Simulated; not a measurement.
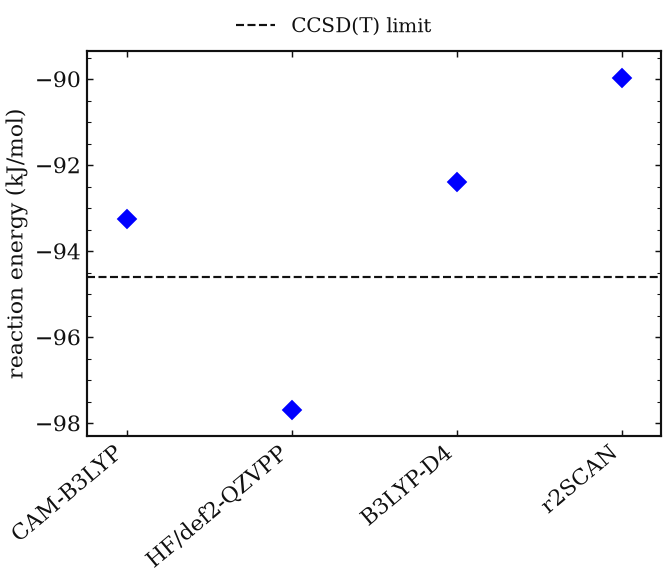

Electronic reaction energy of AlB₂H₅O ([BH2][AlH][BH]O) + BH₃S (BS) → B₂H₄S (BSB) + AlBH₄O (O[BH][AlH2]) (SMILES in brackets) at several levels (functionals in def2-TZVPP unless a basis is named), isolated molecules at PBE0-D4 triple-zeta geometries, minima by their frequencies, no zero-point or thermal terms. The line is frozen-core CCSD(T) at the basis limit (MP2 extrapolated from triple and quadruple zeta, plus CCSD(T) less MP2 in a smaller set). No dispersion term is added to CAM-B3LYP and r2SCAN.

Which level comes closest to the line (CCSD(T) limit), and which misses most?

Answer. Closest CAM-B3LYP (−93.2 kJ/mol), against −94.6 kJ/mol; farthest r2SCAN (−90.0 kJ/mol).

Give the values.

Answer.
| level | kJ/mol | less CCSD(T) limit |
| --- | --- | --- |
| CAM-B3LYP | −93.2 | 1.4 |
| HF/def2-QZVPP | −97.7 | −3.1 |
| B3LYP-D4 | −92.4 | 2.2 |
| r2SCAN | −90.0 | 4.6 |
| CCSD(T) limit | −94.6 | 0.0 |

Note: one conformer of each flexible molecule.
